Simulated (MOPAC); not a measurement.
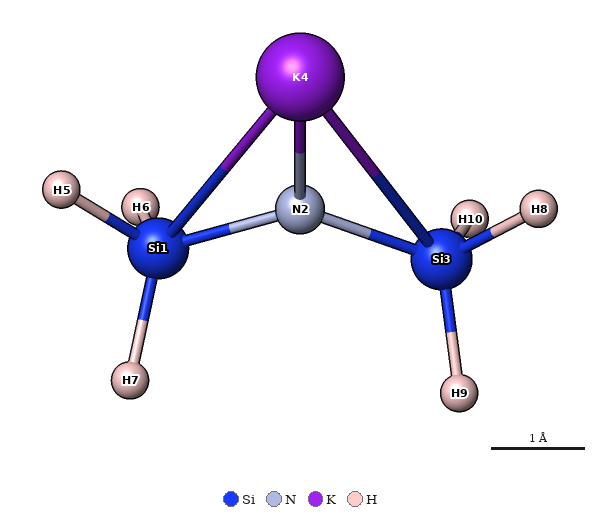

Figure 1. The input geometry (ball-and-stick view, seen at a tilt; atoms are numbered from 1 in the order of the input). Sticks mark near contacts. Bond lengths as drawn: H–Si 1.46 Å, K–N 2.45 Å, K–Si 3.62 Å and N–Si 1.75 Å.

## KSi₂NH₆: frequency calculation (part 1 of 3)

System: KSi₂NH₆.
Method: PM7, closed shell, dispersion built in (MOPAC 23.2.5).

The geometry was optimised with PM7.

Input file (run.mop)
```
PM7 THERMO PRECISE FORCE AUX(PRECISION=9) THREADS=1
frequencies of H6KNSi2

Si    -0.187419 1     1.382705 1    -0.749556 1
N     -0.337811 1    -0.294231 1    -0.286742 1
Si     0.525014 1    -1.010029 1     1.051987 1
K     -1.843488 1    -1.722480 1    -1.587465 1
H     -1.057869 1     1.611451 1    -1.901357 1
H     -0.593380 1     2.348506 1     0.273371 1
H      1.156214 1     1.795339 1    -1.159927 1
H      0.150832 1    -2.421161 1     1.125711 1
H      1.984583 1    -0.975453 1     0.940385 1
H      0.222918 1    -0.434419 1     2.364024 1
```

Machine: 1 thread of Intel Xeon (Sapphire Rapids), 192 GiB of memory available, shared host.

Launched with:
```bash
mopac run.mop
```

Output
```
MOPAC v23.2.5
PM7 CALCULATION RESULTS

 *  PM7        - The PM7 Hamiltonian to be used
 *  PRECISE    - TIGHTER CRITERIA TO BE USED
 *  FORCE      - FORCE CALCULATION SPECIFIED
 *  THREADS=1  - MULTI-THREADING NOT USED
 *  AUX        - OUTPUT AUXILIARY INFORMATION
 *  THERMO     - THERMODYNAMIC QUANTITIES TO BE CALCULATED
PM7 THERMO PRECISE FORCE AUX(PRECISION=9) THREADS=1
 frequencies of H6KNSi2

   ATOM   CHEMICAL          X               Y               Z
  NUMBER   SYMBOL      (ANGSTROMS)     (ANGSTROMS)     (ANGSTROMS)

     1      Si         -0.18741900  *   1.38270500  *  -0.74955600  *
     2       N         -0.33781100  *  -0.29423100  *  -0.28674200  *
     3      Si          0.52501400  *  -1.01002900  *   1.05198700  *
     4       K         -1.84348800  *  -1.72248000  *  -1.58746500  *
     5       H         -1.05786900  *   1.61145100  *  -1.90135700  *
     6       H         -0.59338000  *   2.34850600  *   0.27337100  *
     7       H          1.15621400  *   1.79533900  *  -1.15992700  *
     8       H          0.15083200  *  -2.42116100  *   1.12571100  *
     9       H          1.98458300  *  -0.97545300  *   0.94038500  *
    10       H          0.22291800  *  -0.43441900  *   2.36402400  *

          CARTESIAN COORDINATES

    NO.       ATOM           X           Y           Z

     1        Si         -0.1874      1.3827     -0.7496
     2         N         -0.3378     -0.2942     -0.2867
     3        Si          0.5250     -1.0100      1.0520
     4         K         -1.8435     -1.7225     -1.5875
     5         H         -1.0579      1.6115     -1.9014
     6         H         -0.5934      2.3485      0.2734
     7         H          1.1562      1.7953     -1.1599
     8         H          0.1508     -2.4212      1.1257
     9         H          1.9846     -0.9755      0.9404
    10         H          0.2229     -0.4344      2.3640

           Empirical Formula: H6 N Si2 K  =    10 atoms

      MOLECULAR POINT GROUP   :   C2v

      RHF CALCULATION, NO. OF DOUBLY OCCUPIED LEVELS = 10

          HEAT OF FORMATION =     -27.375552 KCALS/MOLE

          CARTESIAN COORDINATE DERIVATIVES

   NUMBER  ATOM         X            Y            Z

     1      Si      0.003612    -0.032349     0.019988
     2       N     -0.010809    -0.020196    -0.000182
     3      Si      0.008859    -0.013304     0.000658
     4       K      0.007857     0.006303     0.000435
     5       H      0.002787     0.004510    -0.016621
     6       H     -0.011378     0.028695     0.003095
     7       H     -0.014114    -0.000396    -0.007781
     8       H      0.003300     0.004631     0.002223
     9       H     -0.001322     0.017780    -0.021233
    10       H      0.011208     0.004326     0.019417

 DIPOLE           X         Y         Z       TOTAL
 POINT-CHG.     3.557    -6.640     0.002     7.533
 HYBRID         0.202    -0.378     0.000     0.429
 SUM            3.760    -7.018     0.002     7.962

          GRADIENT NORM =   0.07208

          MOLECULAR WEIGHT =  115.32

          ROTATIONAL CONSTANTS IN CM(-1)

          A =    0.10217078   B =    0.06163987   C =    0.03942840

           PRINCIPAL MOMENTS OF INERTIA IN UNITS OF 10**(-40)*GRAM-CM**2

          A =      273.9800   B =      454.1339   C =      709.9642

          ORIENTATION OF MOLECULE IN FORCE CALCULATION

    NO.       ATOM         X         Y         Z

     1         Si      -1.9226    0.3293   -0.0002
     2          N      -0.1765    0.3293   -0.0002
     3         Si       0.7915    1.7826   -0.0002
     4          K       0.9801   -1.8297    0.0004
     5          H      -2.3726   -1.0615    0.0048
     6          H      -2.5441    0.9687    1.1612
     7          H      -2.5434    0.9592   -1.1672
     8          H       2.1984    1.3862   -0.0069
     9          H       0.6030    2.6548   -1.1611
    10          H       0.6124    2.6475    1.1676

    FIRST DERIVATIVES WILL BE USED IN THE CALCULATION OF SECOND DERIVATIVES

          ESTIMATED TIME TO COMPLETE CALCULATION =        1.88 SECONDS

    FOR POINT-GROUP C2v  THERE ARE   4 UNIQUE SYMMETRY FUNCTIONS.

 STEP:   1 TIME =     0.07 SECS, INTEGRAL =      0.07 TIME LEFT: 172799.91
 STEP:   2 TIME =     0.06 SECS, INTEGRAL =      0.13 TIME LEFT: 172799.85
 STEP:   3 TIME =     0.05 SECS, INTEGRAL =      0.18 TIME LEFT: 172799.80
 STEP:   4 TIME =     0.06 SECS, INTEGRAL =      0.24 TIME LEFT: 172799.74
 STEP:   5 TIME =     0.04 SECS, INTEGRAL =      0.28 TIME LEFT: 172799.70
 STEP:   6 TIME =     0.06 SECS, INTEGRAL =      0.34 TIME LEFT: 172799.64
 STEP:   7                       INTEGRAL =      0.34 TIME LEFT: 172799.64
 STEP:   8                       INTEGRAL =      0.34 TIME LEFT: 172799.64
 STEP:   9                       INTEGRAL =      0.34 TIME LEFT: 172799.64
 STEP:  10 TIME =     0.09 SECS, INTEGRAL =      0.43 TIME LEFT: 172799.55
 STEP:  11 TIME =     0.04 SECS, INTEGRAL =      0.47 TIME LEFT: 172799.52
 STEP:  12 TIME =     0.06 SECS, INTEGRAL =      0.53 TIME LEFT: 172799.45
 STEP:  13 TIME =     0.04 SECS, INTEGRAL =      0.57 TIME LEFT: 172799.41
 STEP:  14 TIME =     0.06 SECS, INTEGRAL =      0.63 TIME LEFT: 172799.35
 STEP:  15 TIME =     0.04 SECS, INTEGRAL =      0.67 TIME LEFT: 172799.31
 STEP:  16 TIME =     0.06 SECS, INTEGRAL =      0.73 TIME LEFT: 172799.25
 STEP:  17 TIME =     0.04 SECS, INTEGRAL =      0.77 TIME LEFT: 172799.21
 STEP:  18 TIME =     0.05 SECS, INTEGRAL =      0.83 TIME LEFT: 172799.16
 STEP:  19                       INTEGRAL =      0.83 TIME LEFT: 172799.16
 STEP:  20                       INTEGRAL =      0.83 TIME LEFT: 172799.16
 STEP:  21                       INTEGRAL =      0.83 TIME LEFT: 172799.16
 STEP:  22                       INTEGRAL =      0.83 TIME LEFT: 172799.16
 STEP:  23                       INTEGRAL =      0.83 TIME LEFT: 172799.16
 STEP:  24                       INTEGRAL =      0.83 TIME LEFT: 172799.16
 STEP:  25                       INTEGRAL =      0.83 TIME LEFT: 172799.16
 STEP:  26                       INTEGRAL =      0.83 TIME LEFT: 172799.16
 STEP:  27                       INTEGRAL =      0.83 TIME LEFT: 172799.16
 STEP:  28                       INTEGRAL =      0.83 TIME LEFT: 172799.16
 STEP:  29                       INTEGRAL =      0.83 TIME LEFT: 172799.16
 STEP:  30                       INTEGRAL =      0.83 TIME LEFT: 172799.16

(To convert to Hartree/Bohr^2, multiply by (10^(-21) x N x a0^2)/(4.184 x 627.51) =  0.0642)

           FORCE MATRIX IN MILLIDYNES/ANGSTROM

                 Si  1       N  2      Si  3       K  4       H  5       H  6
 ------------------------------------------------------------------------------
    Si    1   9.199526
     N    2   3.740012   7.734514
    Si    3   0.511988   3.739365   9.199526
     K    4   0.359496   0.978698   0.359618   1.505388
     H    5   2.864614   0.297482   0.044711   0.044506   3.073286
     H    6   2.808229   0.294433   0.028651   0.015249   0.182052   3.035205
     H    7   2.807617   0.294122   0.028688   0.015208   0.182260   0.192541
     H    8   0.044718   0.297380   2.864850   0.044591   0.004321   0.003619
     H    9   0.028711   0.294171   2.808057   0.015235   0.003628   0.003057
     H   10   0.028688   0.294143   2.807617   0.015207   0.003646   0.003037

                  H  7       H  8       H  9       H 10
 ------------------------------------------------------
     H    7   3.035205
     H    8   0.003619   3.073286
     H    9   0.003037   0.182052   3.035205
     H   10   0.003057   0.182260   0.192541   3.035205

          HEAT OF FORMATION =     -27.375552 KCALS/MOLE

          ZERO POINT ENERGY      35.356 KCAL/MOL

         NOTE: SYSTEM IS NOT A GROUND STATE, THEREFORE ZERO POINT
         ENERGY IS NOT MEANINGFULL. ZERO POINT ENERGY PRINTED
         DOES NOT INCLUDE THE  1 IMAGINARY FREQUENCIES

           NORMAL COORDINATE ANALYSIS (Total motion = 1 Angstrom)

   Root No.       1         2         3         4         5         6         7         8

                 1 B1      1 A2      1 B2      2 B1      1 A1      2 A1      3 A1      2 A2

                 -35.4      56.1     159.1     183.5     208.8     372.2     661.9     696.7

           1    0.0000    0.0000    0.0651    0.0000   -0.0203    0.0657    0.0441   -0.0000
           2    0.0000   -0.0000   -0.0561    0.0000   -0.0681    0.0004    0.0187    0.0000
           3    0.0017   -0.0049    0.0000   -0.0205   -0.0000    0.0000   -0.0000    0.0202
           4   -0.0000   -0.0000    0.0645   -0.0000   -0.0222    0.0520   -0.0254   -0.0000
           5    0.0000    0.0000    0.0346    0.0000    0.0415   -0.0969    0.0474    0.0000
           6    0.0310    0.0000    0.0000    0.1434   -0.0000    0.0000   -0.0000   -0.0000
           7    0.0000   -0.0000   -0.0106    0.0000    0.0680   -0.0368   -0.0400   -0.0000
           8   -0.0000    0.0000    0.0853   -0.0000   -0.0208   -0.0545   -0.0264   -0.0000
           9    0.0017    0.0049   -0.0000   -0.0205    0.0000   -0.0000    0.0000   -0.0202
          10   -0.0000   -0.0000   -0.0643   -0.0000   -0.0325   -0.0385    0.0007    0.0000
          11   -0.0000    0.0000   -0.0345   -0.0000    0.0606    0.0718   -0.0012    0.0000
          12   -0.0123   -0.0000    0.0000   -0.0107   -0.0000   -0.0000   -0.0000    0.0000
          13   -0.0000   -0.0000    0.1275    0.0000    0.0659   -0.0497    0.1980    0.0000
          14    0.0000    0.0000   -0.0781   -0.0000   -0.0979    0.0390   -0.0377   -0.0000
          15    0.1500    0.1560    0.0000   -0.1507   -0.0000    0.0000   -0.0000   -0.0772
          16   -0.0230   -0.0135    0.0313   -0.0972   -0.0602    0.1256   -0.0649   -0.1861
          17    0.1369    0.1427   -0.0905   -0.0730   -0.1113    0.0563   -0.0907   -0.0136
          18   -0.0861   -0.0906    0.0008   -0.0327    0.0012    0.0022    0.0022   -0.0755
          19    0.0231    0.0135    0.0313    0.0972   -0.0602    0.1256   -0.0648    0.1861
          20   -0.1369   -0.1427   -0.0905    0.0730   -0.1113    0.0563   -0.0906    0.0135
          21   -0.0860   -0.0905   -0.0008   -0.0327   -0.0012   -0.0021   -0.0023   -0.0755
          22   -0.0000    0.0000    0.0055    0.0000    0.0451   -0.0050   -0.0783   -0.0000
          23    0.0000   -0.0000    0.1494   -0.0000   -0.1091    0.0630   -0.1858    0.0000
          24    0.1500   -0.1560   -0.0000   -0.1507    0.0000   -0.0000    0.0001    0.0772
          25    0.1013   -0.1114   -0.0580   -0.1145    0.1260   -0.1165    0.1114    0.1143
          26   -0.0950    0.0902    0.0762   -0.0405   -0.0115   -0.0734    0.0038    0.1475
          27   -0.0860    0.0905    0.0008   -0.0327   -0.0012   -0.0022   -0.0022    0.0755
          28   -0.1013    0.1114   -0.0580    0.1146    0.1260   -0.1165    0.1114   -0.1144
          29    0.0950   -0.0902    0.0762    0.0405   -0.0115   -0.0734    0.0038   -0.1474
          30   -0.0861    0.0906   -0.0008   -0.0327    0.0013    0.0021    0.0023    0.0755

   Root No.       9        10        11        12        13        14        15        16

                 2 B2      3 B1      4 A1      3 A2      4 B1      3 B2      5 A1      6 A1

                 719.6     723.2     848.1     868.8     868.9     878.7     894.0     907.1

           1   -0.0050    0.0000    0.0223   -0.0000    0.0000   -0.0111    0.0023    0.0140
           2    0.0194    0.0000   -0.0196    0.0000    0.0000    0.0077   -0.0016    0.0010
           3   -0.0000    0.0184    0.0000    0.0097   -0.0096   -0.0000   -0.0000    0.0000
           4    0.0056    0.0000   -0.0406    0.0000    0.0000    0.0069    0.0185   -0.0075
           5    0.0030   -0.0000    0.0758    0.0000    0.0000    0.0037   -0.0345    0.0140
           6   -0.0000   -0.0414   -0.0000    0.0000    0.0001   -0.0000    0.0000   -0.0000
           7    0.0134    0.0000    0.0040    0.0000    0.0000    0.0003    0.0000   -0.0086
           8   -0.0149   -0.0000   -0.0294   -0.0000   -0.0000   -0.0135   -0.0028   -0.0111
           9   -0.0000    0.0184   -0.0000   -0.0097   -0.0096    0.0000    0.0000   -0.0000
          10   -0.0002   -0.0000    0.0023   -0.0000   -0.0000    0.0001   -0.0014    0.0005
          11   -0.0001   -0.0000   -0.0043   -0.0000   -0.0000    0.0001    0.0026   -0.0009
          12    0.0000    0.0000    0.0000   -0.0000   -0.0003    0.0000   -0.0000    0.0000
          13    0.1630    0.0000   -0.0760    0.0000   -0.0000   -0.0171    0.0100   -0.2341
          14   -0.0408    0.0000    0.0179   -0.0000    0.0000    0.0059   -0.0023    0.0769
          15    0.0000   -0.0733    0.0000   -0.2222    0.2214   -0.0000   -0.0000   -0.0000
          16   -0.1133   -0.1778    0.0474    0.0632   -0.0651    0.1366   -0.1809   -0.0631
          17   -0.1044   -0.0084    0.1501    0.1151   -0.1148   -0.1227    0.0679   -0.0957
          18    0.0080   -0.0765   -0.0728   -0.0268    0.0256    0.1422   -0.1301    0.0146
          19   -0.1133    0.1779    0.0473   -0.0632    0.0651    0.1366   -0.1809   -0.0631
          20   -0.1044    0.0084    0.1501   -0.1151    0.1149   -0.1227    0.0680   -0.0957
          21   -0.0080   -0.0765    0.0727   -0.0268    0.0255   -0.1422    0.1300   -0.0146
          22    0.0564    0.0000    0.0272   -0.0000   -0.0000   -0.0046   -0.0036    0.0656
          23    0.1583   -0.0000    0.0732    0.0000    0.0000   -0.0174   -0.0096    0.2375
          24   -0.0000   -0.0733   -0.0000    0.2223    0.2213    0.0000    0.0000   -0.0000
          25   -0.1497   -0.1054   -0.1513   -0.1309   -0.1316   -0.0265    0.0436    0.1147
          26   -0.0365   -0.1435    0.0437    0.0111    0.0094    0.1817    0.1883   -0.0005
          27    0.0080   -0.0765    0.0727    0.0268    0.0255    0.1422    0.1301   -0.0146
          28   -0.1497    0.1055   -0.1512    0.1309    0.1316   -0.0265    0.0436    0.1147
          29   -0.0365    0.1434    0.0437   -0.0111   -0.0094    0.1817    0.1882   -0.0005
          30   -0.0080   -0.0765   -0.0728    0.0268    0.0256   -0.1422   -0.1300    0.0146

   Root No.      17        18        19        20        21        22        23        24

                 4 B2      5 B2      4 A2      5 B1      6 B2      7 A1      8 A1      7 B2

                 913.5    1033.8    2278.4    2278.7    2287.1    2289.0    2301.9    2302.9
```

Time and hardware: the MOPAC run behind this (10 atoms in its input) needed 1 s on one thread of Intel Xeon Platinum 8488C (Sapphire Rapids). The machine was shared with other jobs.
